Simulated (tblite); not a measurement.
**Molecular dynamics, with input and output: C4H3ClO**

System: C4H3ClO (3-chlorofuran), SMILES Clc1ccoc1.
Method: GFN1-xTB Langevin dynamics, gas phase (tblite 0.8.0).

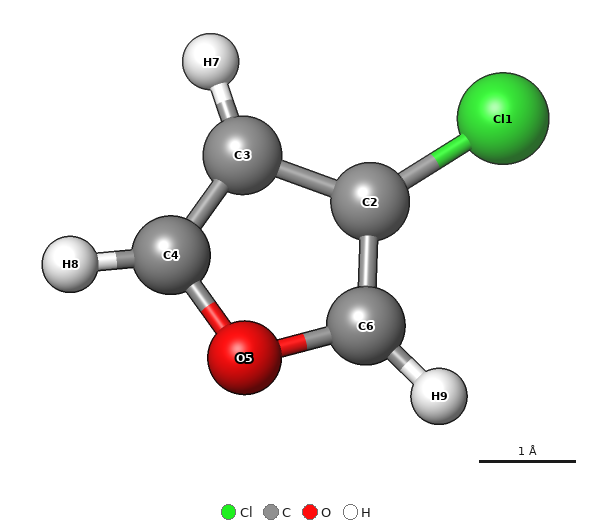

*The input geometry (ball-and-stick view, seen at a tilt; atoms are numbered from 1 in the order of the input).*

Bond lengths as drawn: C–C 1.36 to 1.42 Å, C–Cl 1.71 Å, C–H 1.07 Å and C–O 1.34 Å.

## The input
```
{"job": {"dt": 1.5, "steps": 8000, "equilibration": 400, "friction": 0.005, "h_mass": 4.0, "method": "GFN1-xTB", "temperature": 600, "xc": "GFN1-xTB", "basis": "xTB", "kind": "md"}, "charge": 0, "multiplicity": 1}
Cl     2.611039     0.445546    -0.006249
C      0.942832     0.078753    -0.013749
C     -0.127121     1.009279     0.042521
C     -1.256589     0.252806     0.011120
O     -0.958505    -1.052559    -0.059327
C      0.378195    -1.162327    -0.074976
H     -0.047796     2.074158     0.097199
H     -2.294047     0.520544     0.032655
H      0.806238    -2.142226    -0.129912
```

The first line tells a small driver script what to run in tblite; the rest is the geometry in Å.

Run as:
```bash
OMP_NUM_THREADS=1 python <driver script> task.json out
```

## Log
```
t/fs     T/K   E - E0/eV
     0.0    563.2     0.0055
   525.0    615.9     0.6115
  1050.0    603.6     0.5934
  1575.0    878.9     0.4571
  2100.0    671.5     0.2692
  2625.0    630.5     0.7277
  3150.0    917.1     0.5977
  3675.0    443.4     0.7069
  4200.0    703.7     0.5631
  4725.0    699.6     0.5344
  5250.0    806.3     0.7910
  5775.0    729.8     0.8296
  6300.0    804.7     0.4183
  6825.0    446.4     0.4874
  7350.0    486.8     0.7964
  7875.0    505.4     0.5305
  8400.0    892.8     0.7230
  8925.0    938.5     0.5438
  9450.0    553.4     0.3685
  9975.0    608.8     0.4982
 10500.0    428.4     0.4598
 11025.0    606.9     0.5751
 11550.0    569.8     0.5211
 12075.0    487.8     0.4761
 12600.0    416.2     0.4548
```

## Trajectory as extended XYZ (Å, eV, eV/Å), 11 of the 25 frames kept, from step=0 to step=8400
```
9
Properties=species:S:1:pos:R:3:forces:R:3 step=0 time_fs=0.0 energy=-517.03703 temperature=563.2
Cl    2.6110    0.4455   -0.0062    0.0740   0.0180   0.0000
C     0.9428    0.0788   -0.0137    0.0070  -0.0770  -0.0060
C    -0.1271    1.0093    0.0425    0.0000  -0.1810  -0.0090
C    -1.2566    0.2528    0.0111   -0.0190   0.1800   0.0100
O    -0.9585   -1.0526   -0.0593   -0.2140  -0.0970  -0.0050
C     0.3782   -1.1623   -0.0750    0.3300   0.1180   0.0050
H    -0.0478    2.0742    0.0972    0.0120   0.2420   0.0140
H    -2.2940    0.5205    0.0327   -0.2400   0.0220   0.0030
H     0.8062   -2.1422   -0.1299    0.0490  -0.2250  -0.0110
9
Properties=species:S:1:pos:R:3:forces:R:3 step=700 time_fs=1050.0 energy=-516.44912 temperature=603.6
Cl   -0.5322    0.2740    0.7451    0.3050  -0.2240   0.1620
C    -0.9271   -1.3222    1.2373   -1.7840  -0.9700   0.3850
C    -1.7839   -1.6708    2.3553   -0.2800  -2.1450  -1.6680
C    -2.1429   -3.0192    2.1037    0.6400   1.2350   0.4050
O    -1.5597   -3.4342    0.9409   -1.9820  -2.4720   2.3380
C    -0.8929   -2.4787    0.4495    1.2040   4.1790   0.7610
H    -2.3406   -1.0557    3.0369    0.5320   0.2050   0.2840
H    -2.6655   -3.7806    2.7018    0.2660   0.6060  -0.4670
H    -0.5604   -2.5245   -0.5161    1.0980  -0.4140  -2.2000
9
Properties=species:S:1:pos:R:3:forces:R:3 step=1750 time_fs=2625.0 energy=-516.31483 temperature=630.5
Cl   -3.8936    1.1809    2.7122   -0.1390   1.0740  -0.1020
C    -2.2043    1.3131    2.9922    1.5650  -0.0600  -0.5710
C    -1.5997    0.0489    3.1537    2.6970   0.0560   1.4050
C    -0.2533    0.2640    3.3889    0.3630   1.2530   0.1910
O     0.0150    1.6251    3.2916   -1.0220  -0.4830  -0.6100
C    -1.1493    2.2763    2.9746   -2.2140  -3.1030   0.4410
H    -1.9565   -0.9281    3.3724   -0.8840  -0.3290  -0.3490
H     0.6082   -0.3879    3.7152   -1.1860   0.9060  -0.5950
H    -1.3248    3.2831    2.6939    0.8190   0.6860   0.1900
9
Properties=species:S:1:pos:R:3:forces:R:3 step=2450 time_fs=3675.0 energy=-516.33565 temperature=443.4
Cl   -2.9719    1.0410    1.4098    0.0400  -0.7240  -0.7500
C    -2.6093    2.3758    2.3534   -2.7960  -0.9400   2.9230
C    -3.3985    2.6922    3.5697    2.2380   2.7980  -1.9930
C    -2.9171    3.9470    3.9966   -0.1240  -4.7640  -1.6090
O    -1.7602    4.1454    3.3557    0.7610   1.2840  -0.6420
C    -1.6185    3.2380    2.3526    2.8740   1.7170  -1.3610
H    -4.2286    2.1856    3.8893   -1.8220  -1.0060   0.6060
H    -3.1842    4.3285    4.9186    0.0180   1.4150   1.3510
H    -0.7720    3.3276    1.5885   -1.1890   0.2210   1.4750
9
Properties=species:S:1:pos:R:3:forces:R:3 step=3500 time_fs=5250.0 energy=-516.25154 temperature=806.3
Cl   -5.8271    1.2294    2.3499   -1.7470   0.6290   0.3570
C    -4.2005    1.1686    1.9947   -0.6370  -0.2230   0.3310
C    -3.1501    1.4258    2.8682    0.8930   1.6470   0.7670
C    -2.0592    0.9240    2.1735   -0.0360  -1.2880   0.7800
O    -2.4342    0.1785    1.0504   -0.3970   2.2870   1.7560
C    -3.7557    0.4665    0.9482    0.2590  -1.8620  -1.3060
H    -3.3250    2.1159    3.8001    0.9690  -1.6380  -1.8480
H    -1.1168    0.6526    2.6259    0.3110   0.2970  -0.4330
H    -4.3865   -0.0944    0.2726    0.3860   0.1520  -0.4040
9
Properties=species:S:1:pos:R:3:forces:R:3 step=4200 time_fs=6300.0 energy=-516.62425 temperature=804.7
Cl   -2.9738    0.7691    2.2954    0.5750  -1.1600   0.2920
C    -2.5416   -0.7971    2.9870   -0.6560   0.6940  -0.2370
C    -2.0397   -1.9741    2.3942    0.2540  -0.6160  -0.2620
C    -2.0682   -2.9725    3.3552   -1.1160   3.3030   0.4530
O    -2.6018   -2.3984    4.5085    0.9880  -1.6360  -0.4610
C    -2.8426   -1.1479    4.2617   -1.1950   2.5980   1.0250
H    -1.7599   -1.9517    1.3538    0.2290  -0.5720   0.0290
H    -1.6904   -3.9022    3.5953    0.6320  -1.7630  -0.4310
H    -3.2607   -0.4735    5.0387    0.2890  -0.8470  -0.4080
9
Properties=species:S:1:pos:R:3:forces:R:3 step=4900 time_fs=7350.0 energy=-516.24611 temperature=486.8
Cl   -1.8766   -0.3541    1.9688   -0.3800  -0.1570  -1.2720
C    -1.8605   -0.2387    3.6468    1.1330   0.8160  -1.0720
C    -1.2321   -1.1869    4.4514   -1.0850   0.9560   3.5450
C    -1.3285   -0.5600    5.7570    1.5860  -2.0820  -2.1000
O    -1.6758    0.7340    5.6495   -0.3750  -1.1700  -1.2210
C    -2.0073    0.9374    4.3047    0.2100   2.6500   2.1940
H    -0.8951   -2.1786    4.1499   -0.3020   0.4250   0.3940
H    -0.9270   -1.0600    6.6636   -0.5560   1.0830  -0.4380
H    -2.1160    2.0808    4.1006   -0.2300  -2.5210  -0.0310
9
Properties=species:S:1:pos:R:3:forces:R:3 step=5950 time_fs=8925.0 energy=-516.49874 temperature=938.5
Cl   -2.6885    0.5558    4.9299   -1.8360   0.8360  -0.6030
C    -1.2185   -0.1805    5.0268    1.8620  -0.2890   1.4900
C    -0.9313   -1.5294    5.1977    0.8390  -3.3120   0.4190
C     0.3951   -1.6571    5.6650   -1.9260  -0.6770  -1.4220
O     0.9198   -0.4432    5.7586   -0.4680   0.1180   0.0470
C    -0.0743    0.4296    5.4574    0.7520  -1.3050  -0.2740
H    -1.6063   -2.4148    5.0689    0.6380   1.0930  -0.0170
H     1.0153   -2.5553    5.7447   -0.2290   0.5950   0.1820
H     0.2238    1.3755    5.6647    0.3680   2.9410   0.1790
9
Properties=species:S:1:pos:R:3:forces:R:3 step=6650 time_fs=9975.0 energy=-516.54433 temperature=608.8
Cl   -2.7314   -2.3385    8.2075    0.1320   0.5170   0.6040
C    -2.2269   -1.7473    6.6903    0.5680  -1.4610  -1.3490
C    -2.7083   -2.4689    5.5508    0.1570   0.6720  -1.7340
C    -2.0286   -2.0042    4.4268    0.2690   1.0420   1.5050
O    -1.1124   -1.0884    4.9170    0.0110  -0.4420  -2.7710
C    -1.1490   -1.0132    6.2108   -1.9310  -0.3240   1.9730
H    -3.5302   -3.1630    5.5149    0.0040  -0.0670   0.1960
H    -2.0907   -1.9991    3.3184   -0.0330  -0.4530   1.1660
H    -0.6719   -0.1945    6.6738    0.8220   0.5150   0.4110
9
Properties=species:S:1:pos:R:3:forces:R:3 step=7700 time_fs=11550.0 energy=-516.52148 temperature=569.8
Cl   -0.6938   -2.5112   10.1597    0.2460   0.4200  -0.2900
C    -1.3953   -0.9860   10.5420   -1.8820  -3.3850   2.9010
C    -2.4814   -0.9788   11.5815    1.9210  -0.0940  -1.9110
C    -2.8481    0.2958   11.6469    1.1880   1.7560  -0.9190
O    -2.0027    1.0891   10.8224   -2.3420   0.0260   1.6610
C    -1.1747    0.2644   10.2416    1.2860   0.6840  -1.6170
H    -2.6933   -1.8552   12.1302   -0.6780  -0.4500   0.3220
H    -3.6012    0.8669   12.1227   -0.4600   0.2290   0.5320
H    -0.4902    0.6088    9.5224    0.7210   0.8150  -0.6800
9
Properties=species:S:1:pos:R:3:forces:R:3 step=8400 time_fs=12600.0 energy=-516.58771 temperature=416.2
Cl   -1.5337   -0.1573   10.6249   -1.9440   0.5420  -0.0100
C    -3.3229    0.0424   10.6229    1.9920   0.4020  -1.3570
C    -4.1478   -0.3196   11.6576   -1.5710  -1.4440   3.0150
C    -5.4698   -0.3279   11.2533    1.8770   0.2620  -0.6050
O    -5.4589    0.0735    9.9841    1.0470   1.2990  -1.6220
C    -4.1435    0.4004    9.5880   -1.6640  -0.8200  -0.2020
H    -3.8617   -0.6150   12.6658    0.2150   0.0400  -0.2870
H    -6.4182   -0.6445   11.6510    0.1210   0.1060   0.2130
H    -4.0224    0.7741    8.5579   -0.0730  -0.3870   0.8550
```

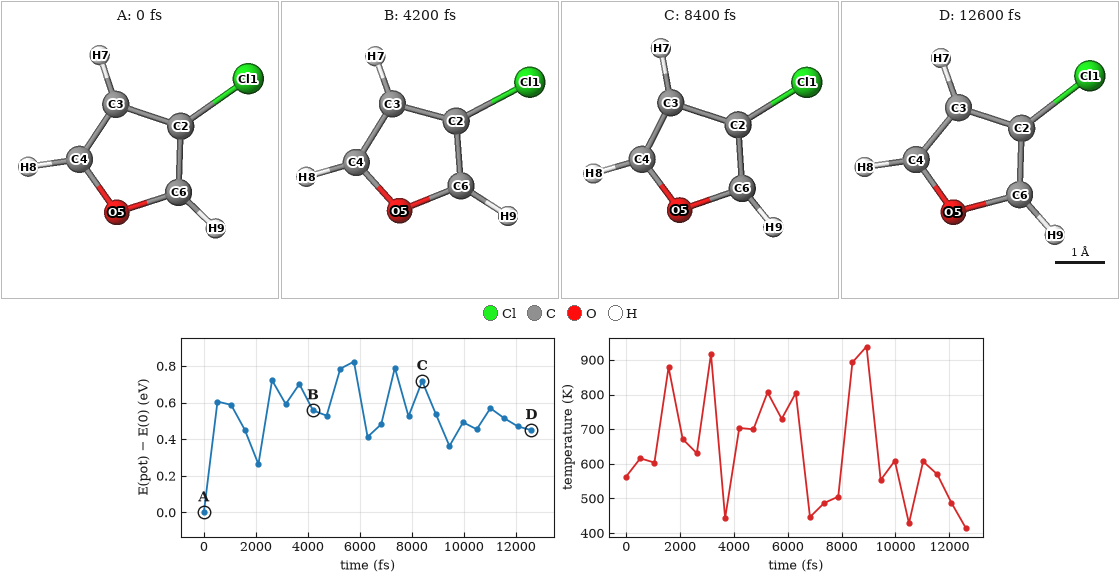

*Frames of the molecular dynamics (ball-and-stick, seen on its broad side) above the curves, on which the letters mark them.*

The trajectory kept here has 25 frames over 12600 fs. The temperature starts at 563 K, ranges from 416 to 938 K and averages 596 K over the second half. The potential energy ends 0.449 eV above its first value. After an unweighted best fit of the last frame on the first, the root-mean-square displacement is 0.12 Å, and Cl1 has moved furthest (0.23 Å).

## Results in brief

- outcome: finished
- mean temperature over the second half: 596 K
- trajectory: 25 frames kept, 12600 fs
- hardware: 1 CPU thread, shared host
- wall time: 38 s
- peak memory: 0.37 GiB

Hardware used: one thread of Intel Xeon at 2.6 GHz. The machine was shared with other jobs.
